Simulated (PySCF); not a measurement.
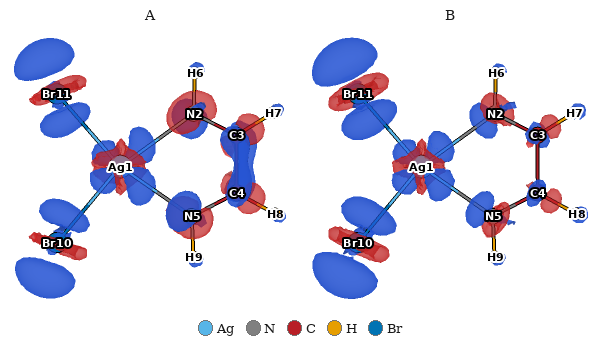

Figure. Ag(dadH)Br2 (C2H4AgBr2N2, doublet). The two Fukui functions at ±0.03 e/Å³ (blue positive, red negative).

Method: ωB97X/def2-SVP; geometry: GFN2-xTB; program: PySCF. Core potentials replace the inner electrons of Ag; spin–orbit coupling isn't included. No frequency check shows the geometry to be a minimum. GFN2-xTB bond lengths at metals and heavier atoms can be off by up to 0.1 Å and shapes distorted, which carries into these values. GFN2-xTB doesn't know the spin state, so this open-shell geometry is rough.

Input

```python
import numpy as np
from pyscf import gto, scf, dft
from pyscf.scf import atom_ks, atom_hf
from scipy.linalg import block_diag

def solve(mol, dm0=None, hcore=None):
    mf = (dft.UKS if mol.spin else dft.RKS)(mol, xc='wb97x')
    mf.grids.level = 3
    mf = mf.density_fit(auxbasis='def2-universal-jkfit')
    mf.conv_tol, mf.max_cycle = 1e-8, 80
    if hcore is not None:
        mf.get_hcore = lambda *args: hcore
    mf.kernel(dm0)
    if not mf.converged:
        mf = mf.newton().run(mf.mo_coeff, mf.mo_occ, max_cycle=30)
    assert mf.converged, 'SCF not converged'
    return mf

mol = gto.M(atom='''
Ag    -0.26349    -0.00117     0.00595
N     -2.06659    -1.35068    -0.18281
C     -3.16175    -0.72637     0.03811
C     -3.16092     0.71504    -0.05205
N     -2.07007     1.33963     0.18706
H     -2.10252    -2.36165    -0.07717
H     -4.10042    -1.22151     0.28689
H     -4.09431     1.21017    -0.31926
H     -2.10580     2.35125     0.08003
Br     1.30425     1.88566    -0.02349
Br     1.31517    -1.87931     0.01788
''', basis='def2-svp', ecp={'Ag': 'def2-svp'}, charge=0, spin=1, verbose=4)
mf = solve(mol)
out = dict(e0=mf.e_tot, dm0=mf.make_rdm1(), c=mf.mo_coeff, occ=mf.mo_occ, eps=mf.mo_energy)
for name, dq, spin in [('cation', 1, 0), ('anion', -1, 0)]:
    ion = mol.copy().set(charge=mol.charge + dq, spin=spin).build()
    mi = solve(ion)
    if spin and dq > 0 and mol.nao < 130:
        c, _, stable, _ = mi.stability(return_status=True)
        if not stable:
            mi = solve(ion, mi.make_rdm1(c, mi.mo_occ))
    print(name, 'vertical energy change / eV', (mi.e_tot - mf.e_tot) * 27.211386)
    out.update({'e_' + name: mi.e_tot, 'dm_' + name: mi.make_rdm1(), 's2_' + name: mi.spin_square()[0], 'eps_' + name: mi.mo_energy, 'occ_' + name: mi.mo_occ})
# spherically averaged free atoms, for the promolecule
atom_ks.AtomSphAverageRKS.init_guess_by_vsap = lambda self, mol=None: self.init_guess_by_minao(mol)  # core potentials
atm = atom_ks.get_atm_nrks(mol, xc='wb97x')
pro = block_diag(*[(atm[a[0]][2] * atm[a[0]][3]) @ atm[a[0]][2].T for a in mol._atom])
np.savez('result.npz', pro=pro, **out)
```

Run with:

```sh
OMP_NUM_THREADS=1 python input.py
```

The run took 7.2 min on 1 thread of Intel(R) Xeon(R) Processor @ 2.50GHz (Skylake/Cascade Lake), on a shared host, peak memory 1.2 GiB.

Partitions, critical points and surface values were worked out afterwards from this run's density.

Q: Which panel is f⁻ (electron removed) and which f⁺ (electron added)?

A: A is f⁺, B is f⁻. f⁻ (Hirshfeld-condensed) is largest on Br10 and Br11 (0.30 each); the vertical ionisation energy is 8.34 eV (to the singlet cation, which needn't be its lowest state). f⁺ (Hirshfeld-condensed) is largest on Br10 and Br11 (0.25 each) and Ag1 (0.16); the vertical electron affinity is 2.33 eV (to the singlet anion, which needn't be its lowest state; rough: the basis has no diffuse functions).
